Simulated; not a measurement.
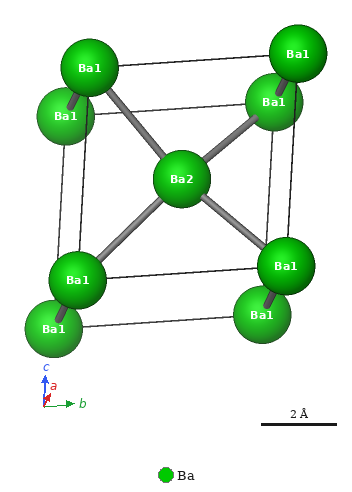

**Figure 1.** The structure as given in the input (ball-and-stick view of the reduced cell, seen at an oblique angle; atoms are numbered from 1 in the order of the input). Near neighbours in the crystal (not all of them lie inside the picture): Ba has 6 Ba at 3.89 to 4.06 Å.

**Two runs on Ba**

System: Ba (2 atoms in the cell).
Method of the first run: DFT, revPBE, plane waves (420 eV) with PAW, scalar-relativistic, no spin polarisation.

Text and figures count atoms from 1; the logs count them from 0 in places.

Input file, the first run:
```yaml
crystal:
  lattice:
    - [-3.7532843092, 3.7525600553, 2.0291001004]
    - [3.7525600553, -3.7532843092, 2.0291001004]
    - [3.7539314959, 3.7539314959, -2.0304265728]
  atoms:
    - { symbol: Ba, position: [0.9999800709, 1.99291e-05, 1.0] }
    - { symbol: Ba, position: [0.7500199291, 0.2499800709, 0.5] }
hamiltonian:
  xc: revpbe
  pseudopotentials:
    kind: paw
    paw:
      Ba: "pseudopotentials/Ba.paw"
basis:
  ecutwfc: 420
  fft_grid_basis: typed
kpoints:
  mp_grid: { grid: [14, 14, 10], shift: [0, 0, 0] }
magnetization:
  spin_polarized: false
scf:
  occupations: { method: fermi_dirac, width: 0.1 }
output:
  stress: true
```

Hardware: 2 threads of an Arm (aarch64) CPU, shared host.

Output, shortened to warnings, some set-up lines, iterations and results (the first run):
```
Basis set: ecut = 420 eV, 2255 PW (Γ)
Symmetry: 4 space group operations
k-points: 534 of 1960
Initial density: superposition of atomic densities (neutral atoms: chi_scale 0, normalization atom), corrected by the library's trained network
[...]
SCF iter   1: F=—  HF=-11912.459768 eV  |F-HF|=—  |Δ(HF+E_count)|=         —  Δρ=2.13e-3  dr2=1.32e-2  ethr=1.77e-3  ⟨swp⟩=6.3  Hψ=48794  notcnv=0
SCF iter   2: F=—  HF=-11912.459446 eV  |F-HF|=—  |Δ(HF+E_count)|=   3.22e-4  Δρ=1.50e-3  dr2=6.95e-3  ethr=6.58e-5  ⟨swp⟩=1.2  Hψ=12155  notcnv=0
SCF iter   3: F=—  HF=-11912.458828 eV  |F-HF|=—  |Δ(HF+E_count)|=   6.18e-4  Δρ=4.37e-4  dr2=4.10e-4  ethr=3.47e-5  ⟨swp⟩=2.0  Hψ=11764  notcnv=0
SCF iter   4: F=—  HF=-11912.458829 eV  |F-HF|=—  |Δ(HF+E_count)|=   7.61e-7  Δρ=2.12e-4  dr2=4.78e-5  ethr=2.05e-6  ⟨swp⟩=1.3  Hψ=8836  notcnv=0
SCF iter   5: F=—  HF=-11912.458828 eV  |F-HF|=—  |Δ(HF+E_count)|=   9.79e-7  Δρ=2.80e-5  dr2=1.00e-6  ethr=2.39e-7  ⟨swp⟩=2.6  Hψ=13181  notcnv=0
SCF iter   6: F=-11912.458829 eV  HF=-11912.458829 eV  |F-HF|=3.95e-8  |Δ(HF+E_count)|=   1.08e-6  Δρ=6.18e-6  dr2=3.63e-8  ethr=5.00e-10  ⟨swp⟩=5.1  Hψ=32364  notcnv=0
SCF 1 converged in 6 iterations: F = -11912.458829 eV  dr2 = 3.63e-8
SCF converged after 6 iterations
Free energy (F): -11912.458829 eV
Harris-Foulkes:  -11912.458829 eV  (|F-HF|=3.95e-8)
Internal energy: -11912.386212 eV  (E = F + TS)
E sigma→0 (E₀):  -11912.422520 eV
Entropy (-TS):   -0.072617 eV (-36.308 meV/atom)
Fermi energy:    6.599564 eV
--- Per-component energies (eV) ---
  E_band       = -154.603550
  E_kinetic    = 334.948487
  E_local      = -722.097956  (includes V_loc(G=0)·N_el)
  E_nonlocal   = 113.541514
  E_hartree    = 229.106716
  E_xc         = -334.673104
  E_vxc        = -268.569282  (∫ρ·V_xc dr)
  E_paw        = -10464.744335  (= ΣΔE_a)
  E_vpaw       = -70.641731  (= ΣTr[D̂ρ^β])
  E_aug_tail   = -0.000003  (compensation charges beyond the density's cutoff)
  E_ewald      = -1068.397229
  E_core_change = -0.070302  (= ΣΔE_core)
  E_smearing   = -0.072617  (= −TS)
  E_closure    = 0.000000  (closes the sum)
  Σ components = -11912.458829   (vs F -11912.458829, Δ=0.00e0)
--- Stress (GPa, compression-positive) ---
        1.013375       0.000543       0.000163
        0.000543       1.013375       0.000163
        0.000163       0.000163       1.107315
  P = ⅓ Tr σ = 1.0447 GPa (10.447 kbar)
```

For the second run the input was changed thus:
```diff
-    - [-3.7532843092, 3.7525600553, 2.0291001004]
-    - [3.7525600553, -3.7532843092, 2.0291001004]
-    - [3.7539314959, 3.7539314959, -2.0304265728]
+    - [-3.8637378305, 3.8629922629, 2.0888134694]
+    - [3.8629922629, -3.8637378305, 2.0888134694]
+    - [3.8644040629, 3.8644040629, -2.090178978]
```

Predict how the results change.

With the same functional and potentials, the second run lies 20.8 meV per atom lower. The pressure goes from 1.04 to 0.28 GPa. The volume per atom goes from 57.17 to 62.36 Å³. The number of SCF iterations is the same. The plane waves at Γ go from 2255 to 2411.

Output, shortened to warnings, some set-up lines, iterations and results (the second run):
```
Basis set: ecut = 420 eV, 2411 PW (Γ)
Symmetry: 4 space group operations
k-points: 534 of 1960
Initial density: superposition of atomic densities (neutral atoms: chi_scale 0, normalization atom), corrected by the library's trained network
[...]
SCF iter   1: F=—  HF=-11912.501086 eV  |F-HF|=—  |Δ(HF+E_count)|=         —  Δρ=1.94e-3  dr2=1.22e-2  ethr=1.77e-3  ⟨swp⟩=6.3  Hψ=49022  notcnv=0
SCF iter   2: F=—  HF=-11912.500897 eV  |F-HF|=—  |Δ(HF+E_count)|=   1.88e-4  Δρ=1.37e-3  dr2=6.44e-3  ethr=6.10e-5  ⟨swp⟩=1.3  Hψ=12561  notcnv=0
SCF iter   3: F=—  HF=-11912.500463 eV  |F-HF|=—  |Δ(HF+E_count)|=   4.34e-4  Δρ=3.96e-4  dr2=4.20e-4  ethr=3.22e-5  ⟨swp⟩=2.0  Hψ=11750  notcnv=0
SCF iter   4: F=—  HF=-11912.500460 eV  |F-HF|=—  |Δ(HF+E_count)|=   3.15e-6  Δρ=1.78e-4  dr2=3.75e-5  ethr=2.10e-6  ⟨swp⟩=1.4  Hψ=9079  notcnv=0
SCF iter   5: F=—  HF=-11912.500464 eV  |F-HF|=—  |Δ(HF+E_count)|=   3.49e-6  Δρ=2.48e-5  dr2=8.82e-7  ethr=1.87e-7  ⟨swp⟩=2.6  Hψ=13908  notcnv=0
SCF iter   6: F=-11912.500465 eV  HF=-11912.500465 eV  |F-HF|=3.71e-8  |Δ(HF+E_count)|=   9.33e-7  Δρ=5.72e-6  dr2=3.60e-8  ethr=5.00e-10  ⟨swp⟩=5.0  Hψ=32355  notcnv=0
SCF 1 converged in 6 iterations: F = -11912.500465 eV  dr2 = 3.60e-8
SCF converged after 6 iterations
Free energy (F): -11912.500465 eV
Harris-Foulkes:  -11912.500465 eV  (|F-HF|=3.71e-8)
Internal energy: -11912.418381 eV  (E = F + TS)
E sigma→0 (E₀):  -11912.459423 eV
Entropy (-TS):   -0.082083 eV (-41.042 meV/atom)
Fermi energy:    5.916118 eV
--- Per-component energies (eV) ---
  E_band       = -170.298386
  E_kinetic    = 333.606856
  E_local      = -766.471309  (includes V_loc(G=0)·N_el)
  E_nonlocal   = 113.300471
  E_hartree    = 243.695350
  E_xc         = -333.979768
  E_vxc        = -267.560532  (∫ρ·V_xc dr)
  E_paw        = -10464.644954  (= ΣΔE_a)
  E_vpaw       = -70.566189  (= ΣTr[D̂ρ^β])
  E_aug_tail   = -0.000003  (compensation charges beyond the density's cutoff)
  E_ewald      = -1037.854723
  E_core_change = -0.070302  (= ΣΔE_core)
  E_smearing   = -0.082083  (= −TS)
  E_closure    = 0.000000  (closes the sum)
  Σ components = -11912.500465   (vs F -11912.500465, Δ=0.00e0)
--- Stress (GPa, compression-positive) ---
        0.273894       0.000602      -0.000138
        0.000602       0.273894      -0.000138
       -0.000138      -0.000138       0.304885
  P = ⅓ Tr σ = 0.2842 GPa (2.842 kbar)
```

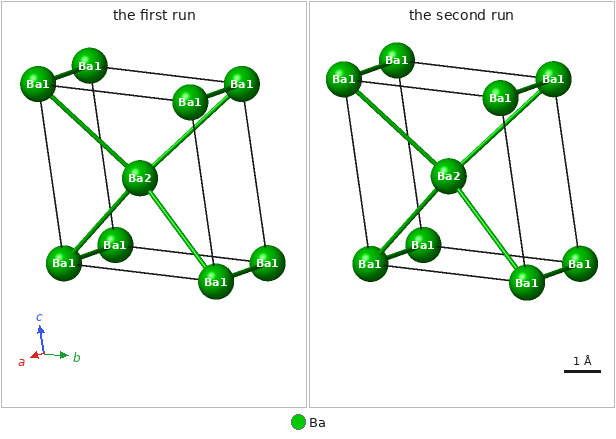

**Figure 2.** The two input geometries at one scale (ball-and-stick view of the reduced cell, seen slightly off an axis). No atom moves by more than 0.005 Å relative to the cell. The volume changes by +9.1 %, with a 4.058 → 4.178 Å (+2.9 %), b = c 5.682 → 5.849 Å (+2.9 %). Among the contacts that change: Ba1–Ba1 4.058 → 4.178 Å, Ba1–Ba2 3.888 → 4.002 Å.

The two runs side by side:

| quantity | the first run | the second run |
| --- | --- | --- |
| outcome | converged | converged |
| free energy per atom (eV) | −5956.2294 | −5956.2502 |
| energy per atom, smearing taken to zero (eV) | −5956.2113 | −5956.2297 |
| pressure (GPa) | 1.04 | 0.28 |
| volume per atom (Å³) | 57.17 | 62.36 |
| SCF iterations | 6 | 6 |
| irreducible k-points | 534 | 534 |
| plane waves at Γ | 2255 | 2411 |
| wall time (shared host) | 25 s | 29 s |
